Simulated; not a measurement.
# TiSi4Mo: a closer look at a trial structure

This session takes a relaxed cell of TiSi4Mo and sets out to fit an equation of state.

Computed with an electronic-structure code (DFT PBE, scalar-relativistic, plane waves, PAW, unless a step's input says otherwise).

1 further run of the same task is left out (set aside as unsound or not needed).

### Step 1. The system as given

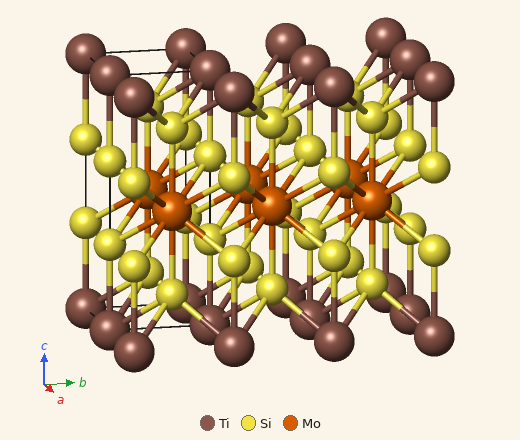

Start, viewed slightly off an axis; titanium brown, silicon yellow, molybdenum orange. 2×3×1 cells are drawn. Atoms on the faces are drawn again on the opposite ones.

Coordinates:

```xyz
6
Lattice="3.2044 0.0000 0.0000 0.0000 3.2044 0.0000 0.0000 0.0000 8.1210" Properties=species:S:1:pos:R:3 pbc="T T T"
Ti    0.0000    0.0000    0.0000
Si    0.0000    0.0000    2.7313
Si    1.6022    1.6022    6.7135
Si    0.0000    0.0000    5.3897
Si    1.6022    1.6022    1.4075
Mo    1.6022    1.6022    4.0605
```

It is the end of an earlier relaxation with the same method, from a generated guess; it needn't be the stable form of this composition. At a tolerance of 0.05 Å it has space group P4/mmm (No. 123); it has 13.90 Å³/atom, an uncorrected energy of -0.45 eV/atom over the elements and, on its mesh, gap none (metal).

### Step 2. Volume × 0.97

The input, input.yaml:

```yaml
crystal:
  lattice:
    - [3.1720112815, 0.0, 0.0]
    - [0.0, 3.1720112815, 0.0]
    - [0.0, 0.0, 8.0389503795]
  atoms:
    - { symbol: Ti, position: [0.0, 0.0, 0.0] }
    - { symbol: Si, position: [0.0, 0.0, 0.3363212888] }
    - { symbol: Si, position: [0.5, 0.5, 0.8266881374] }
    - { symbol: Si, position: [0.0, 0.0, 0.6636787112] }
    - { symbol: Si, position: [0.5, 0.5, 0.1733118626] }
    - { symbol: Mo, position: [0.5, 0.5, 0.5] }
basis:
  ecutwfc: 420
kpoints:
  mp_grid: { grid: [12, 12, 6] }
hamiltonian:
  xc: pbe
scf:
  occupations: { method: gaussian, width: 0.1 }
output:
  forces: true
  stress: true
  eigenvalues: true
  write_density: true
  write_potential: true
  elf: true
  volumetric_format: npy
relax:
  adjacent_minimum: "off"
  f_tol: 0.01
  max_steps: 30
  cell: { stress_tol: 0.1, fix: [volume] }
```

The run is started by

```
$ dft run input.yaml --threads 1 --pin off --max-ram 2560MiB --backend cpu --events-out ev --progress --plain --runs-dir out
```

The program printed:

```text
Warning: RAYON_NUM_THREADS=1 ignored (pool sized by the plan → 1); use --threads N
Engine: dft, x86_64-unknown-linux-gnu
Pseudopotentials: kind: paw
Pseudopotential: Ti, paw, valence charge 12, recommended cutoff 420 eV (normal), Ti.paw
Pseudopotential: Si, paw, valence charge 4, recommended cutoff 420 eV (normal), Si.paw
Pseudopotential: Mo, paw, valence charge 14, recommended cutoff 420 eV (normal), Mo.paw
Functional definition: PBE
  parameter kappa = 0.804
  parameter beta = 0.06672455060314922
  exchange = pbe_x(kappa = kappa, mu = beta*pi^2/3)
  correlation = pbe_c(beta = beta)
Crystal: 6 atoms, lattice volume = 80.885 Å³
Basis set: ecut = 420 eV, 1595 PW (Γ), exchange–correlation on 48×48×108 points (8 copies of the dense FFT grid, shifted against one another)
Bands: 27, of which v1, the nominal top of the filled ones, is band 21 counted from 1 (20 counted from 0)
Symmetry: 16 space group operations
Space group: P4/mmm (ITA 123), of the structure as read, at distance tolerance 4.3e-5 Å
k-points: 112 of 864
Non-local potential: Ti, projectors of the file, l = 0: 3, l = 1: 2, l = 2: 3, l = 3: 1
Non-local potential: Si, projectors of the file, l = 0: 2, l = 1: 2, l = 2: 2
Non-local potential: Mo, projectors of the file, l = 0: 3, l = 1: 2, l = 2: 2, l = 3: 1
PAW form: soft (Blöchl's): semilocal exchange-correlation on the pseudo side does not see the compensation charge
PAW one-centre angular grid: Ti, 590 points (default); XC on 64 Gauss nodes
PAW one-centre angular grid: Si, 110 points (default); XC on 64 Gauss nodes
PAW one-centre angular grid: Mo, 590 points (default); XC on 64 Gauss nodes
Initial density: superposition of atomic densities (neutral atoms: chi_scale 0, normalization atom), corrected by the library's trained network
Initial wavefunctions: pseudopotential atomic-orbital guess
Functional: x = pbe(κ = 0.804, μ = 0.2195149727645171), c = pbe(β = 0.06672455060314922)
SCF iter   1: F=—  HF=-10001.596994 eV  |F-HF|=—  |Δ(HF+E_count)|=         —  Δρ=8.82e-3  dr2=4.15e-1  ethr=1.77e-3  ⟨swp⟩=6.3  Hψ=13910  notcnv=0  defer=2
preconditioner: auto → Kerker (q_TF=auto, 2.446 Å⁻¹)  [metal: Δε(μ)=0.015 eV  Ē_g=6.814 eV  σ=0.100 eV  W_gap=0.08  n_scr=18 (ndim 8)  ℏωp=21.1 eV  f_vac=0.000  D(μ)=2.33/eV (n_scr^D=16)]
SCF iter   2: F=—  HF=-10001.576125 eV  |F-HF|=—  |Δ(HF+E_count)|=   2.09e-2  Δρ=4.97e-3  dr2=1.57e-1  ethr=9.89e-4  ⟨swp⟩=1.0  Hψ=3920  notcnv=0  defer=2
SCF iter   3: F=—  HF=-10001.562735 eV  |F-HF|=—  |Δ(HF+E_count)|=   1.34e-2  Δρ=7.75e-4  dr2=7.47e-4  ethr=3.75e-4  ⟨swp⟩=1.6  Hψ=3089  notcnv=0  defer=2
SCF iter   4: F=—  HF=-10001.562701 eV  |F-HF|=—  |Δ(HF+E_count)|=   3.39e-5  Δρ=1.83e-4  dr2=6.20e-5  ethr=1.78e-6  ⟨swp⟩=2.0  Hψ=4098  notcnv=0  defer=2
SCF iter   5: F=—  HF=-10001.562768 eV  |F-HF|=—  |Δ(HF+E_count)|=   6.66e-5  Δρ=5.01e-5  dr2=2.06e-6  ethr=1.48e-7  ⟨swp⟩=1.2  Hψ=3065  notcnv=0  defer=108
SCF iter   6: F=—  HF=-10001.562768 eV  |F-HF|=—  |Δ(HF+E_count)|=   4.85e-7  Δρ=1.06e-5  dr2=1.25e-7  ethr=2.38e-10  ⟨swp⟩=13.4  Hψ=22238  notcnv=0
SCF iter   7: F=-10001.562768 eV  HF=-10001.562768 eV  |F-HF|=8.57e-10  |Δ(HF+E_count)|=   1.76e-8  Δρ=2.01e-6  dr2=2.22e-9  ethr=2.38e-10  ⟨swp⟩=7.0  Hψ=16375  notcnv=0
SCF 1 converged in 7 iterations: F = -10001.562768 eV  dr2 = 2.22e-9
relax step   1: F+E_penalty+E_count = -10001.56276753 eV  Δ(F+E_penalty+E_count) = +0.000e0 eV  max|allowed force component| = 1.169e-1 eV/Å  Δτ_max = 0.0000 Å  P = +5.597 GPa  Ω = 80.885 Å³  fix = [volume]  reactions: volume +5.597 GPa  (7 SCF iters, dr2 threshold 1.00e-7 eV, accepted)
Initial density: handed on by an earlier stage of this run
Initial wavefunctions: those handed on with the density
iter 1 solved again at ethr=1.09e-5 eV; its pass at ethr=3.10e-3 eV (dr2=4.58e-3 eV) is discarded
SCF iter   1: F=—  HF=-10001.564170 eV  |F-HF|=—  |Δ(HF+E_count)|=         —  Δρ=1.06e-3  dr2=4.55e-3  ethr=1.09e-5  ⟨swp⟩=1.1  Hψ=12279  notcnv=0
preconditioner: auto → Kerker (q_TF=auto, 2.446 Å⁻¹)  [metal: Δε(μ)=0.019 eV  Ē_g=6.767 eV  σ=0.100 eV  W_gap=0.11  n_scr=18 (ndim 8)  ℏωp=21.1 eV  f_vac=0.000  D(μ)=2.32/eV (n_scr^D=16)]
SCF iter   2: F=—  HF=-10001.563996 eV  |F-HF|=—  |Δ(HF+E_count)|=   1.74e-4  Δρ=5.37e-4  dr2=1.37e-3  ethr=1.08e-5  ⟨swp⟩=1.0  Hψ=3024  notcnv=0
SCF iter   3: F=—  HF=-10001.563912 eV  |F-HF|=—  |Δ(HF+E_count)|=   8.41e-5  Δρ=5.79e-5  dr2=1.17e-5  ethr=3.26e-6  ⟨swp⟩=1.1  Hψ=3042  notcnv=0
SCF iter   4: F=—  HF=-10001.563983 eV  |F-HF|=—  |Δ(HF+E_count)|=   7.05e-5  Δρ=1.26e-5  dr2=1.59e-7  ethr=2.77e-8  ⟨swp⟩=2.2  Hψ=3839  notcnv=0
iter 5 did not close the SCF: its close was put off for the readings that it lacked (scf_convergence_deferred on its scf_iter line)
SCF iter   5: F=-10001.563983 eV  HF=-10001.563983 eV  |F-HF|=1.19e-8  |Δ(HF+E_count)|=   1.49e-8  Δρ=3.30e-6  dr2=1.55e-8  ethr=3.78e-10  ⟨swp⟩=2.1  Hψ=4331  notcnv=0
SCF iter   6: F=-10001.563983 eV  HF=-10001.563983 eV  |F-HF|=5.04e-10  |Δ(HF+E_count)|=   1.56e-9  Δρ=8.49e-7  dr2=6.69e-10  ethr=3.69e-11  ⟨swp⟩=5.3  Hψ=16772  notcnv=0
SCF 2 converged in 6 iterations: F = -10001.563983 eV  dr2 = 6.69e-10
relax step   2: F+E_penalty+E_count = -10001.56398269 eV  Δ(F+E_penalty+E_count) = -1.215e-3 eV  max|allowed force component| = 1.037e-2 eV/Å  Δτ_max = 0.0075 Å  P = +5.430 GPa  Ω = 80.885 Å³  energy of the carried Pulay correction = +5.678e-18 eV  fix = [volume]  reactions: volume +5.430 GPa  (6 SCF iters, dr2 threshold 6.00e-7 eV, accepted)
iter 1 solved again at ethr=2.74e-7 eV; its pass at ethr=3.10e-3 eV (dr2=1.15e-4 eV) is discarded
SCF iter   1: F=—  HF=-10001.563974 eV  |F-HF|=—  |Δ(HF+E_count)|=         —  Δρ=1.84e-4  dr2=1.22e-4  ethr=2.74e-7  ⟨swp⟩=2.2  Hψ=14506  notcnv=0
preconditioner: auto → Kerker (q_TF=auto, 2.446 Å⁻¹)  [metal: Δε(μ)=0.011 eV  Ē_g=6.768 eV  σ=0.100 eV  W_gap=0.06  n_scr=18 (ndim 8)  ℏωp=21.1 eV  f_vac=0.000  D(μ)=2.33/eV (n_scr^D=16)]
SCF iter   2: F=—  HF=-10001.563974 eV  |F-HF|=—  |Δ(HF+E_count)|=   3.12e-8  Δρ=9.61e-5  dr2=3.87e-5  ethr=2.74e-7  ⟨swp⟩=1.0  Hψ=3024  notcnv=0
SCF iter   3: F=—  HF=-10001.564039 eV  |F-HF|=—  |Δ(HF+E_count)|=   6.57e-5  Δρ=1.35e-5  dr2=8.07e-7  ethr=9.22e-8  ⟨swp⟩=1.1  Hψ=3035  notcnv=0
iter 4 did not close the SCF: its close was put off for the readings that it lacked (scf_convergence_deferred on its scf_iter line)
SCF iter   4: F=-10001.564039 eV  HF=-10001.564039 eV  |F-HF|=4.05e-8  |Δ(HF+E_count)|=   1.93e-7  Δρ=4.89e-6  dr2=4.88e-8  ethr=1.92e-9  ⟨swp⟩=1.6  Hψ=3291  notcnv=0
iter 5 did not close the SCF: its close was put off for the readings that it lacked (scf_convergence_deferred on its scf_iter line)
SCF iter   5: F=-10001.564039 eV  HF=-10001.564039 eV  |F-HF|=3.89e-9  |Δ(HF+E_count)|=   7.05e-9  Δρ=1.98e-6  dr2=4.59e-9  ethr=1.16e-10  ⟨swp⟩=2.1  Hψ=4484  notcnv=0
SCF iter   6: F=-10001.564039 eV  HF=-10001.564039 eV  |F-HF|=1.22e-10  |Δ(HF+E_count)|=  5.89e-10  Δρ=3.60e-7  dr2=1.77e-10  ethr=1.09e-11  ⟨swp⟩=4.7  Hψ=14749  notcnv=0
SCF 3 converged in 6 iterations: F = -10001.564039 eV  dr2 = 1.77e-10
relax step   3: F+E_penalty+E_count = -10001.56403917 eV  Δ(F+E_penalty+E_count) = -5.648e-5 eV  max|allowed force component| = 2.734e-3 eV/Å  Δτ_max = 0.0008 Å  P = +5.435 GPa  Ω = 80.885 Å³  energy of the carried Pulay correction = +7.494e-16 eV  fix = [volume]  reactions: volume +5.435 GPa  (6 SCF iters, accepted)
Initial wavefunctions: pseudopotential atomic-orbital guess (no wavefunctions were taken with the density)
iter 1 solved again at ethr=3.36e-7 eV; its pass at ethr=3.10e-3 eV (dr2=1.41e-4 eV) is discarded
SCF iter   1: F=—  HF=-10001.563968 eV  |F-HF|=—  |Δ(HF+E_count)|=         —  Δρ=2.36e-6  dr2=1.40e-9  ethr=3.36e-7  ⟨swp⟩=3.0  Hψ=20911  notcnv=0
eigensolver tolerance schedule: the retry pair's looser diagonalisation over-reported the residual by 100539.93 of it (diagonalisation noise at an unbounded share of the residual, at the tolerance the schedule requests for it); recorded, not acted on — ethr = c·dr2/N_el stays at c = 1.0e-1
preconditioner: auto → Kerker (q_TF=auto, 2.446 Å⁻¹)  [metal: Δε(μ)=0.010 eV  Ē_g=6.769 eV  σ=0.100 eV  W_gap=0.06  n_scr=18 (ndim 8)  ℏωp=21.1 eV  f_vac=0.000  D(μ)=2.33/eV (n_scr^D=16)]
SCF iter   2: F=—  HF=-10001.564039 eV  |F-HF|=—  |Δ(HF+E_count)|=   7.15e-5  Δρ=1.12e-6  dr2=3.77e-10  ethr=3.34e-12  ⟨swp⟩=3.1  Hψ=7078  notcnv=0
iter 3 did not close the SCF: its close was put off for the readings that it lacked (scf_convergence_deferred on its scf_iter line)
SCF iter   3: F=-10001.564039 eV  HF=-10001.564039 eV  |F-HF|=4.91e-11  |Δ(HF+E_count)|=  1.29e-10  Δρ=7.72e-7  dr2=1.74e-10  ethr=1.00e-12  ⟨swp⟩=1.0  Hψ=3024  notcnv=0
iter 4 did not close the SCF: its close was put off for the readings that it lacked (scf_convergence_deferred on its scf_iter line)
SCF iter   4: F=-10001.564039 eV  HF=-10001.564039 eV  |F-HF|=3.64e-12  |Δ(HF+E_count)|=  1.04e-10  Δρ=5.04e-8  dr2=1.49e-12  ethr=1.00e-12  ⟨swp⟩=1.0  Hψ=3024  notcnv=0
iter 5 did not close the SCF: its close was put off for the readings that it lacked (scf_convergence_deferred on its scf_iter line)
SCF iter   5: F=-10001.564039 eV  HF=-10001.564039 eV  |F-HF|=1.82e-12  |Δ(HF+E_count)|=  1.82e-12  Δρ=1.14e-8  dr2=5.91e-14  ethr=1.00e-12  ⟨swp⟩=1.0  Hψ=3024  notcnv=0
iter 6 did not close the SCF: its close was put off for the readings that it lacked (scf_convergence_deferred on its scf_iter line)
SCF iter   6: F=-10001.564039 eV  HF=-10001.564039 eV  |F-HF|=1.82e-12  |Δ(HF+E_count)|=  1.82e-12  Δρ=3.33e-9  dr2=6.88e-15  ethr=1.00e-12  ⟨swp⟩=1.0  Hψ=3024  notcnv=0
SCF iter   7: F=-10001.564039 eV  HF=-10001.564039 eV  |F-HF|=0.00e0  |Δ(HF+E_count)|=  1.82e-12  Δρ=1.62e-9  dr2=1.32e-15  ethr=1.00e-12  ⟨swp⟩=2.3  Hψ=8269  notcnv=0
SCF 4 converged in 7 iterations: F = -10001.564039 eV  dr2 = 1.32e-15
relax step   4: F+E_penalty+E_count = -10001.56403907 eV  Δ(F+E_penalty+E_count) = +9.768e-8 eV  max|allowed force component| = 2.736e-3 eV/Å  Δτ_max = 0.0000 Å  P = +5.435 GPa  Ω = 80.885 Å³  fix = [volume]  reactions: volume +5.435 GPa  stress off target by 8.24e-3 GPa on what of the cell is left free  SCF on the basis re-selected at this cell (its energy is not comparable with the rows above)  (7 SCF iters)
basis re-selected at this cell: Δ(F+E_penalty+E_count) = +9.768e-8 eV, ΔP = -0.000 GPa vs the last step (what re-selecting the basis moved, of the pressure what is left beyond the Pulay correction that the steps carried, after the strain that the cell walked since its last selection, with what the two solves' SCF thresholds leave and, on support functions, any second-order correction that the steps lacked; it is no measure of the basis error at this ecutwfc). This SCF's stress stands 8.24e-3 GPa from its target on what of the cell is left free (relax.cell.stress_tol is 1.00e-1 GPa) and its largest allowed force component is 2.74e-3 eV/Å (relax.f_tol is 1.00e-2 eV/Å): within both
SCF converged after 7 iterations
Free energy (F): -10001.564039 eV
Harris-Foulkes:  -10001.564039 eV  (|F-HF|=0.00e0)
Internal energy: -10001.552392 eV  (E = F + TS)
E sigma→0 (E₀):  -10001.558215 eV
Entropy (-TS):   -0.011647 eV (-1.941 meV/atom)
Fermi energy:    14.289266 eV
--- Per-component energies (eV) ---
  E_band       = -147.385564
  E_kinetic    = 893.130012
  E_local      = -2174.632373  (includes V_loc(G=0)·N_el)
  E_nonlocal   = 251.315368
  E_hartree    = 879.218473
  E_xc         = -511.103050
  E_vxc        = -550.739008  (∫ρ·V_xc dr)
  E_paw        = -6299.852916  (= ΣΔE_a)
  E_vpaw       = -324.896699  (= ΣTr[D̂ρ^β])
  E_aug_tail   = 0.000191  (compensation charges beyond the density's cutoff)
  E_ewald      = -3039.628097
  E_smearing   = -0.011647  (= −TS)
  E_closure    = -0.000000  (closes the sum)
  Σ components = -10001.564039   (vs F -10001.564039, Δ=0.00e0)
--- Forces (eV/Å), atoms counted from 1 ---
  atom   1  Ti    -0.00000000    -0.00000000     0.00000000
  atom   2  Si     0.00000000     0.00000000    -0.00092947
  atom   3  Si     0.00000000     0.00000000    -0.00273561
  atom   4  Si     0.00000000     0.00000000     0.00092947
  atom   5  Si     0.00000000     0.00000000     0.00273561
  atom   6  Mo     0.00000000     0.00000000     0.00000000
  max |Σ_I F_I| component: 4.34e-19 eV/Å
--- Stress (GPa, compression-positive) ---
        5.431021       0.000000       0.000000
        0.000000       5.431021       0.000000
        0.000000       0.000000       5.443377
  P = ⅓ Tr σ = 5.4351 GPa (54.351 kbar)
--- Band table (eV; the first three rows and the last of 112) ---
  k-point 0: bands = ["-46.1459", "-41.7810", "-20.3266", "-20.1913", "-20.1913", "-18.1296", "-18.0124", "-18.0124", "1.3767", "2.9229", "5.0283", "8.8655", "10.8745", "11.3023", "12.5206", "12.5206", "13.1854", "13.4900", "14.4532", "14.4532", "15.0534", "15.0534", "15.1784", "16.6508", "17.9671", "18.0151", "18.5640"]
  k-point 1: bands = ["-46.1459", "-41.7810", "-20.3266", "-20.1913", "-20.1913", "-18.1296", "-18.0124", "-18.0124", "1.4385", "2.7387", "5.2935", "8.4632", "11.2414", "11.3055", "12.5490", "12.5490", "13.2225", "13.4750", "14.1894", "14.1894", "15.1786", "15.4138", "15.4138", "16.6502", "17.4655", "18.1392", "18.2117"]
  k-point 2: bands = ["-46.1459", "-41.7810", "-20.3266", "-20.1913", "-20.1913", "-18.1296", "-18.0124", "-18.0124", "1.6138", "2.3709", "5.8947", "7.7009", "11.3120", "11.8377", "12.6146", "12.6146", "13.3058", "13.4455", "13.8770", "13.8770", "15.1792", "16.0318", "16.0318", "16.6490", "16.9697", "17.3275", "17.4706"]
  k-point 111: bands = ["-46.1057", "-41.7494", "-20.4253", "-20.4253", "-20.2610", "-18.1703", "-18.1703", "-18.0829", "5.7645", "7.0240", "8.3874", "8.3874", "8.5601", "8.9336", "8.9336", "8.9870", "11.8482", "12.2437", "12.5990", "12.5990", "13.3320", "13.3320", "14.8463", "15.4854", "17.0448", "17.8141", "18.4785"]
--- Relaxed structure (3 steps of the walk, 3 accepted, 1 SCFs on fresh bases) ---
  F+E_penalty+E_count = -10001.56403907 eV   max|allowed force component| = 2.736e-3 eV/Å   (the final SCF, on the basis selected at the relaxed cell)
  cell:  # Å, volume = 80.8851 Å³
    - [3.17069801148527, 3.531497903199675e-35, 0.0]
    - [3.531497903199675e-35, 3.17069801148527, 0.0]
    - [0.0, 0.0, 8.045611057249062]
  atoms:
    - { symbol: Ti, position: [-2.549612979255521e-36, 6.22579913539139e-37, 1.1239051962661603e-21] }
    - { symbol: Si, position: [2.6681996294534524e-36, -3.2611328804431082e-37, 0.3352939920484457] }
    - { symbol: Si, position: [0.5, 0.5, 0.827259562471539] }
    - { symbol: Si, position: [2.6681996294534524e-36, -8.893998764844842e-38, 0.6647060079515544] }
    - { symbol: Si, position: [0.5, 0.5, 0.17274043752846113] }
    - { symbol: Mo, position: [0.5, 0.5, 0.5] }
```

Run time: 64 s. Hardware: 1 thread of Intel Xeon Platinum 8375C at 2.90GHz (Ice Lake), shared host; peak memory 0.56 GiB.

Step by step:

| step | energy from step 1 (eV/cell) | largest force component (eV/Å) | pressure (GPa) | volume (Å³) |
| --- | --- | --- | --- | --- |
| 1 | 0.0000 | 0.1169 | 5.60 | 80.89 |
| 2 | -0.0012 | 0.0104 | 5.43 | 80.89 |
| 3 | -0.0013 | 0.0027 | 5.44 | 80.89 |
| 4 | -0.0013 | 0.0027 | 5.44 | 80.89 |

Step 1 is the start. Step 4 repeats the geometry before it on a plane-wave basis chosen anew for that cell, so its energy need not be comparable with the rows above.

|  | before | after | change |
| --- | --- | --- | --- |
| a (Å) | 3.172 | 3.171 | 0.0 % |
| b (Å) | 3.172 | 3.171 | 0.0 % |
| c (Å) | 8.039 | 8.046 | +0.1 % |
| volume (Å³/atom) | 13.48 | 13.48 | 0.0 % |
| shortest distance (Å) | 2.598 | 2.596 | -0.1 % |
| space group (0.01 Å) | P4/mmm | P4/mmm | same |

Forces and stress were held to the start's 16 operations: a distortion of lower symmetry was not tested.

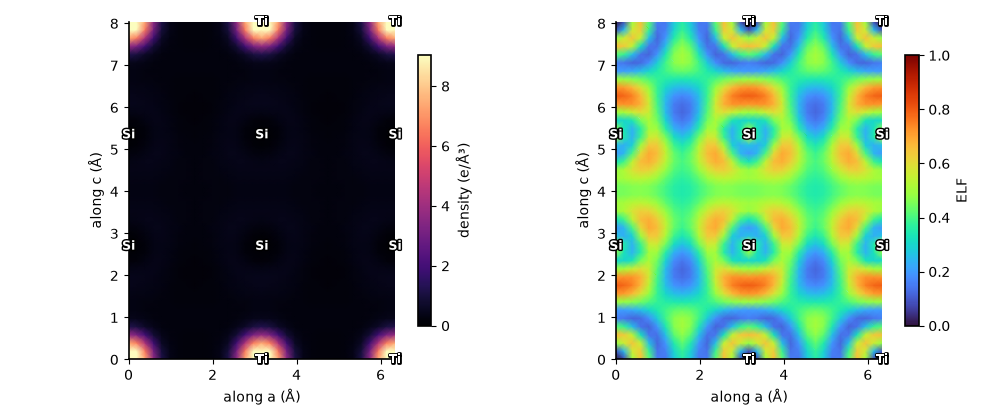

Density (left) and ELF (right) in a lattice plane of the grid's cell (edges 3.17 and 8.05 Å, at 0.000 of the third edge), which holds Ti and Si. Only atoms in the plane are labelled; the density scale stops at 9.03 e/Å³. Both are smooth fields of the valence electrons: close to the nuclei they are not physical.

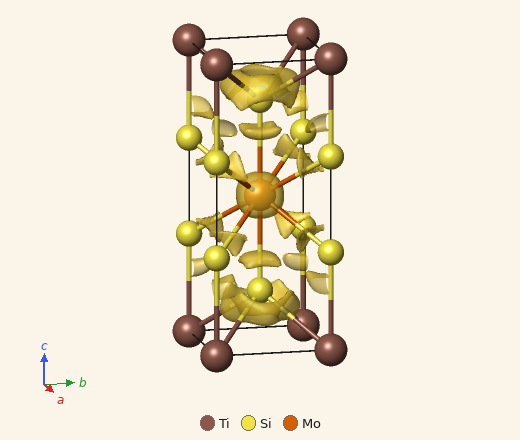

Surface of ELF = 0.69, drawn in one cell.

Outside the cores ELF peaks at 0.80 on the Si–Ti line, 0.9 Å from Si; 0.75 beside Si, off the lines to its neighbours, 1.0 Å from Si; 0.75 on the Si–Mo line, 1.0 Å from Si.

### Step 3. Changing settings: eigensolver.kind davidson

Changes to input.yaml since step 2:

```diff
@@ -20,10 +20,7 @@
   occupations: { method: gaussian, width: 0.1 }
+  eigensolver: { kind: davidson }
 output:
   forces: true
+  eigenvalues: true
   stress: true
-  eigenvalues: true
-  write_density: true
-  write_potential: true
-  elf: true
-  volumetric_format: npy
 relax:
```

The run is started by

```
$ dft run input.yaml --threads 1 --pin off --max-ram 2560MiB --backend cpu --events-out ev --progress --plain --runs-dir out
```

The program printed (excerpt; [...] marks lines left out):

```text
Warning: RAYON_NUM_THREADS=1 ignored (pool sized by the plan → 1); use --threads N
[...]
[... 5 set-up lines as earlier in the session ...]
[...]
Crystal: 6 atoms, lattice volume = 80.885 Å³
[...]
    - [-8.828744757999188e-36, 3.170701351228901, 0.0]
    - [0.0, 0.0, 8.045594108150961]
  atoms:
    - { symbol: Ti, position: [-4.071474990128972e-36, 4.1999438611767305e-37, -1.1239051962661603e-21] }
    - { symbol: Si, position: [2.5693774209551758e-36, -1.72938864871983e-37, 0.3352930315613265] }
    - { symbol: Si, position: [0.5, 0.5, 0.8272608791158907] }
    - { symbol: Si, position: [2.5693774209551758e-36, -1.72938864871983e-37, 0.6647069684386736] }
    - { symbol: Si, position: [0.5, 0.5, 0.17273912088410925] }
    - { symbol: Mo, position: [0.5, 0.5, 0.5] }
```

It took 73 s on 1 thread of Intel Xeon Platinum 8375C at 2.90GHz (Ice Lake), shared host; peak memory 0.5 GiB.

| run | ending | energy change | pressure (GPa) | gap (eV) | force (eV/Å) | cycles | time |
| --- | --- | --- | --- | --- | --- | --- | --- |
| step 2 | converged | 0 | 5.4 | 0.00 | 0.00 | - | 64 s |
| variant | converged | 0.0 meV/atom | 5.4 | 0.00 | 0.00 | - | 73 s |

With the changed solver the energy agrees within 0.5 meV/atom.

(Part 1 of 4 ends here.)
